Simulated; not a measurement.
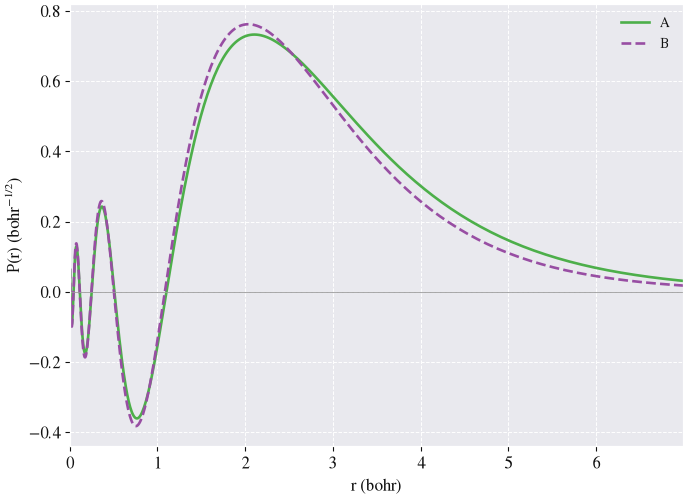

Two nuclei with the same 112 electrons, [Rn] 5f14 6d10 7s2, were computed: Z = 111.9 with 112 electrons; Z = 112.5 with 112 electrons. Method: scalar-relativistic Kohn-Sham, SCAN, spin-unpolarised, spherical densities, finite nucleus; computed with the in-house radial solver.

The plot shows P(r) = r R(r) of the 7s orbital in both runs (large components where relativistic).

### Which curve belongs to which run?

A is Z = 111.9 with 112 electrons (⟨r⟩ = 2.49 bohr, eigenvalue −8.63 eV); B is Z = 112.5 with 112 electrons (⟨r⟩ = 2.36 bohr, eigenvalue −14.2 eV). The larger nuclear charge pulls the orbital in.

Two timed runs behind this needed 0.17 s of wall time each, on one thread (processor not recorded).
